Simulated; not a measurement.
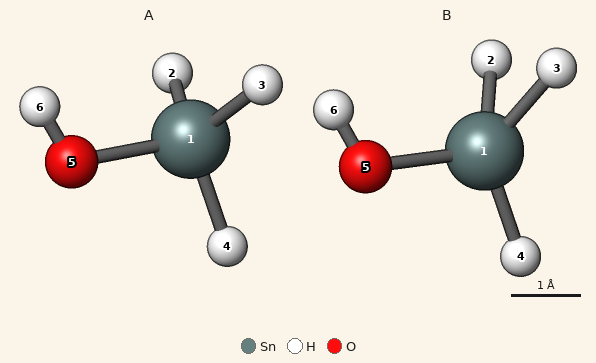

Two geometries of SnH₄O, drawn at one scale. One is the start of a relaxation, the other its converged end. The picture is a ball-and-stick view, seen at a tilt.

Computed with RKS PBE0/def2-mTZVP. Settings: no spin polarisation; force threshold 0.03 eV/Å; at most 50 steps.

Which of the two is the end point?

Answer. Structure A is the relaxed one. The run was meant to prepare an end point of a later path (reaction) calculation, from a guessed geometry; whether the relaxed structure still is that end point isn't judged here. The largest moves after the best rigid fit, 0.51 Å, are those of H2 and H3. By element the largest moves are H 0.51 Å, Sn 0.19 Å, O 0.11 Å. Some distances before and after: Sn1–H4 1.685 → 1.702 Å, Sn1–O5 1.976 → 1.984 Å. Bond angles that change, for instance: H2–Sn1–H3 68.5° → 110.7°, H3–Sn1–H4 122.9° → 112.3°, H2–Sn1–H4 122.2° → 112.5°. Over 4 geometry steps the energy falls by 0.965 eV. The largest force component goes from 1.8 to 0.019 eV/Å.

The PBE0/def2-mTZVP relaxation behind this (6 atoms in its input) took 14 s (wall time) on one thread of Intel Xeon 6975P-C (Granite Rapids), with a peak memory of 0.14 GiB. The host was shared with other jobs. The program was a development build.
